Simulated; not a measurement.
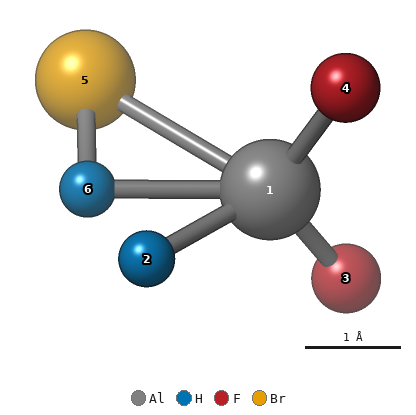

*The structure as given in the input (ball-and-stick view, seen at a tilt; atoms are numbered from 1 in the order of the input). Sticks mark near contacts.*

# AlH₂BrF₂: molecular dynamics (part 1 of 4)

- system: AlH₂BrF₂
- method: RHF/def2-SVP

It belongs to a series of runs on one base structure; here: dynamics from the highest image of the converged band. Figures and captions count atoms from 1; the log counts them from 0 in places.

Input file
```yaml
crystal:
  periodic: [false, false, false]
  atoms:
    - { symbol: Al, position_ang: [0.017031, -0.180881, 0.060215] }
    - { symbol: H, position_ang: [0.040956, 0.072605, 1.690936] }
    - { symbol: F, position_ang: [1.433063, 0.13559, -0.703309] }
    - { symbol: F, position_ang: [-1.424507, 0.121962, -0.659904] }
    - { symbol: Br, position_ang: [0.041915, -2.549053, 0.958693] }
    - { symbol: H, position_ang: [0.047239, -1.131925, 1.72807] }
basis:
  gaussian: { orbitals: def2-SVP }
hamiltonian:
  xc: hf
md:
  timestep: 0.5
  n_steps: 200
  ensemble: nve
  temperature: 300.0
  initial_velocities: maxwell_boltzmann
  seed: 7526
```

Hardware: 1 thread of Arm Neoverse V2, 24 GiB of memory available, shared host.

Run as:
```bash
dft run input.yaml --threads 1 --pin off --max-ram 2048MiB --backend cpu --events-out ev --progress --plain --runs-dir out
```

The program's output
```
Engine: dft, aarch64-unknown-linux-gnu
Functional definition: HF
  exchange = exact_x
  correlation = 0
881 factors; integrals over basis functions are off by at most 3.3e-4 eV
mean field evaluation 1: about -82010.5645 eV, gradient 3.9e1 eV
mean field evaluation 2: about -82010.5906 eV, gradient 3.9e1 eV
mean field evaluation 4: about -82013.5792 eV, gradient 1.7e0 eV
mean field evaluation 8: about -82013.6026 eV, gradient 9.7e-2 eV
mean field -82013.60267440 eV, -3013.9443074677 hartree, gradient 3.2e-5 eV, S^2 0.000000; 0 other end points of the search recorded, 0 dependent functions left out
the calculation of the forces begins
reference -82013.60267440 eV, -3013.9443074677 hartree; 34, 34 occupied and 54, 54 virtual orbitals, 881 factors
md step     0: t =     0.00 fs  T =   300.0 K  F+E_penalty+E_count = -82013.60267440 eV  E_kin = 0.155112 eV  conserved = -82013.44756240 eV  (35 SCF iters)
these checks for a lower state are left out or cut short: starts, cluster_reference, orbital_swaps, neighbouring_geometries, increment
881 factors; integrals over basis functions are off by at most 3.3e-4 eV
mean field evaluation 16: about -82013.6019 eV, gradient 2.8e-4 eV
mean field -82013.60194618 eV, -3013.9442807062 hartree, gradient 6.0e-5 eV, S^2 0.000000; 0 other end points of the search recorded, 0 dependent functions left out
the calculation of the forces begins
reference -82013.60194618 eV, -3013.9442807062 hartree; 34, 34 occupied and 54, 54 virtual orbitals, 881 factors
md step     1: t =     0.50 fs  T =   298.6 K  F+E_penalty+E_count = -82013.60194618 eV  E_kin = 0.154385 eV  conserved = -82013.44756135 eV  (34 SCF iters)
[... from here on the SCF iterations and repeated set-up lines of each step are left out, up to the last step ...]
md step     2: t =     1.00 fs  T =   294.0 K  F+E_penalty+E_count = -82013.59956065 eV  E_kin = 0.152006 eV  conserved = -82013.44755457 eV  (34 SCF iters)
md step     3: t =     1.50 fs  T =   286.4 K  F+E_penalty+E_count = -82013.59563243 eV  E_kin = 0.148090 eV  conserved = -82013.44754214 eV  (27 SCF iters)
md step     4: t =     2.00 fs  T =   276.3 K  F+E_penalty+E_count = -82013.59036607 eV  E_kin = 0.142842 eV  conserved = -82013.44752451 eV  (27 SCF iters)
md step     5: t =     2.50 fs  T =   264.1 K  F+E_penalty+E_count = -82013.58404825 eV  E_kin = 0.136546 eV  conserved = -82013.44750247 eV  (28 SCF iters)
md step     6: t =     3.00 fs  T =   250.6 K  F+E_penalty+E_count = -82013.57703525 eV  E_kin = 0.129558 eV  conserved = -82013.44747707 eV  (27 SCF iters)
md step     7: t =     3.50 fs  T =   236.5 K  F+E_penalty+E_count = -82013.56973612 eV  E_kin = 0.122287 eV  conserved = -82013.44744952 eV  (28 SCF iters)
md step     8: t =     4.00 fs  T =   222.8 K  F+E_penalty+E_count = -82013.56259309 eV  E_kin = 0.115172 eV  conserved = -82013.44742113 eV  (27 SCF iters)
md step     9: t =     4.50 fs  T =   210.2 K  F+E_penalty+E_count = -82013.55606117 eV  E_kin = 0.108668 eV  conserved = -82013.44739306 eV  (27 SCF iters)
md step    10: t =     5.00 fs  T =   199.6 K  F+E_penalty+E_count = -82013.55058946 eV  E_kin = 0.103223 eV  conserved = -82013.44736622 eV  (27 SCF iters)
md step    11: t =     5.50 fs  T =   192.0 K  F+E_penalty+E_count = -82013.54660684 eV  E_kin = 0.099266 eV  conserved = -82013.44734109 eV  (33 SCF iters)
md step    12: t =     6.00 fs  T =   188.0 K  F+E_penalty+E_count = -82013.54451484 eV  E_kin = 0.097197 eV  conserved = -82013.44731737 eV  (33 SCF iters)
md step    13: t =     6.50 fs  T =   188.4 K  F+E_penalty+E_count = -82013.54469120 eV  E_kin = 0.097397 eV  conserved = -82013.44729410 eV  (33 SCF iters)
md step    14: t =     7.00 fs  T =   193.9 K  F+E_penalty+E_count = -82013.54750545 eV  E_kin = 0.100236 eV  conserved = -82013.44726926 eV  (33 SCF iters)
md step    15: t =     7.50 fs  T =   205.2 K  F+E_penalty+E_count = -82013.55335023 eV  E_kin = 0.106110 eV  conserved = -82013.44724006 eV  (33 SCF iters)
md step    16: t =     8.00 fs  T =   223.4 K  F+E_penalty+E_count = -82013.56268750 eV  E_kin = 0.115485 eV  conserved = -82013.44720220 eV  (33 SCF iters)
md step    17: t =     8.50 fs  T =   249.4 K  F+E_penalty+E_count = -82013.57611232 eV  E_kin = 0.128961 eV  conserved = -82013.44715128 eV  (33 SCF iters)
md step    18: t =     9.00 fs  T =   285.0 K  F+E_penalty+E_count = -82013.59442586 eV  E_kin = 0.147343 eV  conserved = -82013.44708303 eV  (33 SCF iters)
md step    19: t =     9.50 fs  T =   332.1 K  F+E_penalty+E_count = -82013.61870733 eV  E_kin = 0.171711 eV  conserved = -82013.44699593 eV  (33 SCF iters)
md step    20: t =    10.00 fs  T =   393.5 K  F+E_penalty+E_count = -82013.65034986 eV  E_kin = 0.203454 eV  conserved = -82013.44689596 eV  (33 SCF iters)
md step    21: t =    10.50 fs  T =   472.3 K  F+E_penalty+E_count = -82013.69098918 eV  E_kin = 0.244183 eV  conserved = -82013.44680645 eV  (33 SCF iters)
md step    22: t =    11.00 fs  T =   571.3 K  F+E_penalty+E_count = -82013.74218261 eV  E_kin = 0.295396 eV  conserved = -82013.44678659 eV  (36 SCF iters)
md step    23: t =    11.50 fs  T =   691.7 K  F+E_penalty+E_count = -82013.80458817 eV  E_kin = 0.357633 eV  conserved = -82013.44695531 eV  (32 SCF iters)
md step    24: t =    12.00 fs  T =   829.4 K  F+E_penalty+E_count = -82013.87632382 eV  E_kin = 0.428815 eV  conserved = -82013.44750904 eV  (32 SCF iters)
md step    25: t =    12.50 fs  T =   970.4 K  F+E_penalty+E_count = -82013.95038475 eV  E_kin = 0.501723 eV  conserved = -82013.44866162 eV  (33 SCF iters)
md step    26: t =    13.00 fs  T =  1086.6 K  F+E_penalty+E_count = -82014.01221303 eV  E_kin = 0.561839 eV  conserved = -82013.45037424 eV  (32 SCF iters)
md step    27: t =    13.50 fs  T =  1140.9 K  F+E_penalty+E_count = -82014.04165819 eV  E_kin = 0.589892 eV  conserved = -82013.45176591 eV  (32 SCF iters)
md step    28: t =    14.00 fs  T =  1114.9 K  F+E_penalty+E_count = -82014.02728857 eV  E_kin = 0.576453 eV  conserved = -82013.45083597 eV  (31 SCF iters)
md step    29: t =    14.50 fs  T =  1058.0 K  F+E_penalty+E_count = -82013.99369020 eV  E_kin = 0.547050 eV  conserved = -82013.44664002 eV  (32 SCF iters)
md step    30: t =    15.00 fs  T =  1091.6 K  F+E_penalty+E_count = -82014.00768200 eV  E_kin = 0.564379 eV  conserved = -82013.44330282 eV  (33 SCF iters)
md step    31: t =    15.50 fs  T =  1297.5 K  F+E_penalty+E_count = -82014.11674271 eV  E_kin = 0.670842 eV  conserved = -82013.44590069 eV  (33 SCF iters)
md step    32: t =    16.00 fs  T =  1608.7 K  F+E_penalty+E_count = -82014.28300390 eV  E_kin = 0.831739 eV  conserved = -82013.45126461 eV  (33 SCF iters)
md step    33: t =    16.50 fs  T =  1878.9 K  F+E_penalty+E_count = -82014.42515314 eV  E_kin = 0.971457 eV  conserved = -82013.45369652 eV  (33 SCF iters)
md step    34: t =    17.00 fs  T =  2023.8 K  F+E_penalty+E_count = -82014.49910155 eV  E_kin = 1.046385 eV  conserved = -82013.45271653 eV  (33 SCF iters)
md step    35: t =    17.50 fs  T =  2053.7 K  F+E_penalty+E_count = -82014.51229777 eV  E_kin = 1.061864 eV  conserved = -82013.45043357 eV  (33 SCF iters)
md step    36: t =    18.00 fs  T =  2026.2 K  F+E_penalty+E_count = -82014.49592576 eV  E_kin = 1.047639 eV  conserved = -82013.44828673 eV  (33 SCF iters)
md step    37: t =    18.50 fs  T =  2002.5 K  F+E_penalty+E_count = -82014.48209671 eV  E_kin = 1.035356 eV  conserved = -82013.44674028 eV  (33 SCF iters)
md step    38: t =    19.00 fs  T =  2028.9 K  F+E_penalty+E_count = -82014.49488776 eV  E_kin = 1.049023 eV  conserved = -82013.44586498 eV  (32 SCF iters)
md step    39: t =    19.50 fs  T =  2132.0 K  F+E_penalty+E_count = -82014.54806346 eV  E_kin = 1.102330 eV  conserved = -82013.44573328 eV  (33 SCF iters)
md step    40: t =    20.00 fs  T =  2314.9 K  F+E_penalty+E_count = -82014.64348569 eV  E_kin = 1.196917 eV  conserved = -82013.44656890 eV  (33 SCF iters)
md step    41: t =    20.50 fs  T =  2551.3 K  F+E_penalty+E_count = -82014.76783244 eV  E_kin = 1.319129 eV  conserved = -82013.44870324 eV  (32 SCF iters)
md step    42: t =    21.00 fs  T =  2778.2 K  F+E_penalty+E_count = -82014.88862183 eV  E_kin = 1.436444 eV  conserved = -82013.45217800 eV  (32 SCF iters)
md step    43: t =    21.50 fs  T =  2902.5 K  F+E_penalty+E_count = -82014.95636080 eV  E_kin = 1.500723 eV  conserved = -82013.45563788 eV  (32 SCF iters)
md step    44: t =    22.00 fs  T =  2851.1 K  F+E_penalty+E_count = -82014.92922654 eV  E_kin = 1.474126 eV  conserved = -82013.45510032 eV  (32 SCF iters)
md step    45: t =    22.50 fs  T =  2676.9 K  F+E_penalty+E_count = -82014.83152282 eV  E_kin = 1.384085 eV  conserved = -82013.44743814 eV  (37 SCF iters)
md step    46: t =    23.00 fs  T =  2596.6 K  F+E_penalty+E_count = -82014.78340990 eV  E_kin = 1.342564 eV  conserved = -82013.44084630 eV  (33 SCF iters)
md step    47: t =    23.50 fs  T =  2767.1 K  F+E_penalty+E_count = -82014.87684915 eV  E_kin = 1.430678 eV  conserved = -82013.44617072 eV  (33 SCF iters)
md step    48: t =    24.00 fs  T =  3061.7 K  F+E_penalty+E_count = -82015.03764403 eV  E_kin = 1.583026 eV  conserved = -82013.45461763 eV  (33 SCF iters)
md step    49: t =    24.50 fs  T =  3250.3 K  F+E_penalty+E_count = -82015.13671491 eV  E_kin = 1.680557 eV  conserved = -82013.45615827 eV  (32 SCF iters)
md step    50: t =    25.00 fs  T =  3254.3 K  F+E_penalty+E_count = -82015.13552902 eV  E_kin = 1.682628 eV  conserved = -82013.45290140 eV  (32 SCF iters)
md step    51: t =    25.50 fs  T =  3140.0 K  F+E_penalty+E_count = -82015.07264410 eV  E_kin = 1.623526 eV  conserved = -82013.44911831 eV  (32 SCF iters)
md step    52: t =    26.00 fs  T =  3009.6 K  F+E_penalty+E_count = -82015.00260185 eV  E_kin = 1.556087 eV  conserved = -82013.44651492 eV  (33 SCF iters)
md step    53: t =    26.50 fs  T =  2940.7 K  F+E_penalty+E_count = -82014.96571759 eV  E_kin = 1.520472 eV  conserved = -82013.44524545 eV  (33 SCF iters)
md step    54: t =    27.00 fs  T =  2973.1 K  F+E_penalty+E_count = -82014.98237872 eV  E_kin = 1.537230 eV  conserved = -82013.44514846 eV  (33 SCF iters)
md step    55: t =    27.50 fs  T =  3109.8 K  F+E_penalty+E_count = -82015.05410153 eV  E_kin = 1.607869 eV  conserved = -82013.44623246 eV  (33 SCF iters)
md step    56: t =    28.00 fs  T =  3316.3 K  F+E_penalty+E_count = -82015.16333260 eV  E_kin = 1.714637 eV  conserved = -82013.44869532 eV  (32 SCF iters)
md step    57: t =    28.50 fs  T =  3518.5 K  F+E_penalty+E_count = -82015.27168401 eV  E_kin = 1.819199 eV  conserved = -82013.45248460 eV  (31 SCF iters)
md step    58: t =    29.00 fs  T =  3612.7 K  F+E_penalty+E_count = -82015.32399166 eV  E_kin = 1.867926 eV  conserved = -82013.45606530 eV  (31 SCF iters)
md step    59: t =    29.50 fs  T =  3522.2 K  F+E_penalty+E_count = -82015.27627090 eV  E_kin = 1.821142 eV  conserved = -82013.45512872 eV  (31 SCF iters)
md step    60: t =    30.00 fs  T =  3310.8 K  F+E_penalty+E_count = -82015.15855189 eV  E_kin = 1.711814 eV  conserved = -82013.44673833 eV  (32 SCF iters)
md step    61: t =    30.50 fs  T =  3209.9 K  F+E_penalty+E_count = -82015.10009371 eV  E_kin = 1.659641 eV  conserved = -82013.44045297 eV  (33 SCF iters)
md step    62: t =    31.00 fs  T =  3367.5 K  F+E_penalty+E_count = -82015.18794484 eV  E_kin = 1.741131 eV  conserved = -82013.44681428 eV  (33 SCF iters)
md step    63: t =    31.50 fs  T =  3633.5 K  F+E_penalty+E_count = -82015.33390861 eV  E_kin = 1.878671 eV  conserved = -82013.45523753 eV  (32 SCF iters)
md step    64: t =    32.00 fs  T =  3775.5 K  F+E_penalty+E_count = -82015.40826855 eV  E_kin = 1.952085 eV  conserved = -82013.45618367 eV  (32 SCF iters)
md step    65: t =    32.50 fs  T =  3729.7 K  F+E_penalty+E_count = -82015.38102809 eV  E_kin = 1.928429 eV  conserved = -82013.45259896 eV  (32 SCF iters)
md step    66: t =    33.00 fs  T =  3573.6 K  F+E_penalty+E_count = -82015.29646931 eV  E_kin = 1.847681 eV  conserved = -82013.44878865 eV  (32 SCF iters)
md step    67: t =    33.50 fs  T =  3411.7 K  F+E_penalty+E_count = -82015.21027883 eV  E_kin = 1.763986 eV  conserved = -82013.44629270 eV  (33 SCF iters)
md step    68: t =    34.00 fs  T =  3319.5 K  F+E_penalty+E_count = -82015.16148925 eV  E_kin = 1.716313 eV  conserved = -82013.44517661 eV  (28 SCF iters)
md step    69: t =    34.50 fs  T =  3332.3 K  F+E_penalty+E_count = -82015.16819350 eV  E_kin = 1.722927 eV  conserved = -82013.44526623 eV  (36 SCF iters)
md step    70: t =    35.00 fs  T =  3447.2 K  F+E_penalty+E_count = -82015.22893862 eV  E_kin = 1.782351 eV  conserved = -82013.44658749 eV  (28 SCF iters)
md step    71: t =    35.50 fs  T =  3622.7 K  F+E_penalty+E_count = -82015.32243256 eV  E_kin = 1.873101 eV  conserved = -82013.44933178 eV  (27 SCF iters)
md step    72: t =    36.00 fs  T =  3777.0 K  F+E_penalty+E_count = -82015.40616766 eV  E_kin = 1.952864 eV  conserved = -82013.45330339 eV  (38 SCF iters)
md step    73: t =    36.50 fs  T =  3803.5 K  F+E_penalty+E_count = -82015.42307199 eV  E_kin = 1.966539 eV  conserved = -82013.45653330 eV  (40 SCF iters)
md step    74: t =    37.00 fs  T =  3639.0 K  F+E_penalty+E_count = -82015.33583512 eV  E_kin = 1.881511 eV  conserved = -82013.45432456 eV  (38 SCF iters)
md step    75: t =    37.50 fs  T =  3380.3 K  F+E_penalty+E_count = -82015.19285680 eV  E_kin = 1.747746 eV  conserved = -82013.44511045 eV  (39 SCF iters)
md step    76: t =    38.00 fs  T =  3271.0 K  F+E_penalty+E_count = -82015.13192281 eV  E_kin = 1.691254 eV  conserved = -82013.44066839 eV  (29 SCF iters)
md step    77: t =    38.50 fs  T =  3414.5 K  F+E_penalty+E_count = -82015.21402315 eV  E_kin = 1.765432 eV  conserved = -82013.44859066 eV  (28 SCF iters)
md step    78: t =    39.00 fs  T =  3621.7 K  F+E_penalty+E_count = -82015.32854869 eV  E_kin = 1.872544 eV  conserved = -82013.45600456 eV  (38 SCF iters)
md step    79: t =    39.50 fs  T =  3678.6 K  F+E_penalty+E_count = -82015.35774725 eV  E_kin = 1.901992 eV  conserved = -82013.45575487 eV  (38 SCF iters)
md step    80: t =    40.00 fs  T =  3554.8 K  F+E_penalty+E_count = -82015.28980797 eV  E_kin = 1.837959 eV  conserved = -82013.45184936 eV  (36 SCF iters)
md step    81: t =    40.50 fs  T =  3340.9 K  F+E_penalty+E_count = -82015.17556772 eV  E_kin = 1.727387 eV  conserved = -82013.44818077 eV  (38 SCF iters)
md step    82: t =    41.00 fs  T =  3140.2 K  F+E_penalty+E_count = -82015.06954867 eV  E_kin = 1.623633 eV  conserved = -82013.44591597 eV  (26 SCF iters)
md step    83: t =    41.50 fs  T =  3022.0 K  F+E_penalty+E_count = -82015.00748564 eV  E_kin = 1.562471 eV  conserved = -82013.44501436 eV  (27 SCF iters)
md step    84: t =    42.00 fs  T =  3014.7 K  F+E_penalty+E_count = -82015.00404787 eV  E_kin = 1.558728 eV  conserved = -82013.44531999 eV  (26 SCF iters)
md step    85: t =    42.50 fs  T =  3108.7 K  F+E_penalty+E_count = -82015.05423451 eV  E_kin = 1.607333 eV  conserved = -82013.44690151 eV  (26 SCF iters)
md step    86: t =    43.00 fs  T =  3254.5 K  F+E_penalty+E_count = -82015.13266887 eV  E_kin = 1.682731 eV  conserved = -82013.44993766 eV  (26 SCF iters)
md step    87: t =    43.50 fs  T =  3362.9 K  F+E_penalty+E_count = -82015.19279004 eV  E_kin = 1.738775 eV  conserved = -82013.45401523 eV  (36 SCF iters)
md step    88: t =    44.00 fs  T =  3327.9 K  F+E_penalty+E_count = -82015.17724593 eV  E_kin = 1.720644 eV  conserved = -82013.45660220 eV  (37 SCF iters)
md step    89: t =    44.50 fs  T =  3108.6 K  F+E_penalty+E_count = -82015.06006059 eV  E_kin = 1.607287 eV  conserved = -82013.45277345 eV  (37 SCF iters)
md step    90: t =    45.00 fs  T =  2841.5 K  F+E_penalty+E_count = -82014.91229377 eV  E_kin = 1.469145 eV  conserved = -82013.44314914 eV  (38 SCF iters)
md step    91: t =    45.50 fs  T =  2770.9 K  F+E_penalty+E_count = -82014.87397489 eV  E_kin = 1.432644 eV  conserved = -82013.44133046 eV  (36 SCF iters)
md step    92: t =    46.00 fs  T =  2938.8 K  F+E_penalty+E_count = -82014.96992941 eV  E_kin = 1.519464 eV  conserved = -82013.45046517 eV  (26 SCF iters)
md step    93: t =    46.50 fs  T =  3122.3 K  F+E_penalty+E_count = -82015.07073774 eV  E_kin = 1.614332 eV  conserved = -82013.45640555 eV  (38 SCF iters)
md step    94: t =    47.00 fs  T =  3137.5 K  F+E_penalty+E_count = -82015.07718030 eV  E_kin = 1.622195 eV  conserved = -82013.45498570 eV  (38 SCF iters)
md step    95: t =    47.50 fs  T =  2988.1 K  F+E_penalty+E_count = -82014.99588913 eV  E_kin = 1.544974 eV  conserved = -82013.45091494 eV  (37 SCF iters)
md step    96: t =    48.00 fs  T =  2774.5 K  F+E_penalty+E_count = -82014.88202720 eV  E_kin = 1.434522 eV  conserved = -82013.44750495 eV  (26 SCF iters)
md step    97: t =    48.50 fs  T =  2594.6 K  F+E_penalty+E_count = -82014.78704692 eV  E_kin = 1.341500 eV  conserved = -82013.44554733 eV  (24 SCF iters)
md step    98: t =    49.00 fs  T =  2508.8 K  F+E_penalty+E_count = -82014.74208811 eV  E_kin = 1.297169 eV  conserved = -82013.44491864 eV  (25 SCF iters)
md step    99: t =    49.50 fs  T =  2537.4 K  F+E_penalty+E_count = -82014.75741141 eV  E_kin = 1.311915 eV  conserved = -82013.44549637 eV  (25 SCF iters)
md step   100: t =    50.00 fs  T =  2661.7 K  F+E_penalty+E_count = -82014.82357909 eV  E_kin = 1.376186 eV  conserved = -82013.44739352 eV  (25 SCF iters)
md step   101: t =    50.50 fs  T =  2823.0 K  F+E_penalty+E_count = -82014.91034968 eV  E_kin = 1.459602 eV  conserved = -82013.45074784 eV  (25 SCF iters)
md step   102: t =    51.00 fs  T =  2924.5 K  F+E_penalty+E_count = -82014.96692028 eV  E_kin = 1.512073 eV  conserved = -82013.45484762 eV  (37 SCF iters)
md step   103: t =    51.50 fs  T =  2863.8 K  F+E_penalty+E_count = -82014.93724687 eV  E_kin = 1.480721 eV  conserved = -82013.45652591 eV  (37 SCF iters)
md step   104: t =    52.00 fs  T =  2629.4 K  F+E_penalty+E_count = -82014.81049244 eV  E_kin = 1.359517 eV  conserved = -82013.45097511 eV  (37 SCF iters)
md step   105: t =    52.50 fs  T =  2396.5 K  F+E_penalty+E_count = -82014.68074370 eV  E_kin = 1.239087 eV  conserved = -82013.44165627 eV  (26 SCF iters)
md step   106: t =    53.00 fs  T =  2393.9 K  F+E_penalty+E_count = -82014.68053112 eV  E_kin = 1.237726 eV  conserved = -82013.44280525 eV  (27 SCF iters)
md step   107: t =    53.50 fs  T =  2595.1 K  F+E_penalty+E_count = -82014.79417968 eV  E_kin = 1.341748 eV  conserved = -82013.45243148 eV  (25 SCF iters)
md step   108: t =    54.00 fs  T =  2757.7 K  F+E_penalty+E_count = -82014.88248980 eV  E_kin = 1.425841 eV  conserved = -82013.45664924 eV  (39 SCF iters)
```

Run time: the run behind this (6 atoms in its input) needed 5.1 min (wall time) on one thread of Arm Neoverse V2. The machine was shared, so the time is rough. The program was a development build.
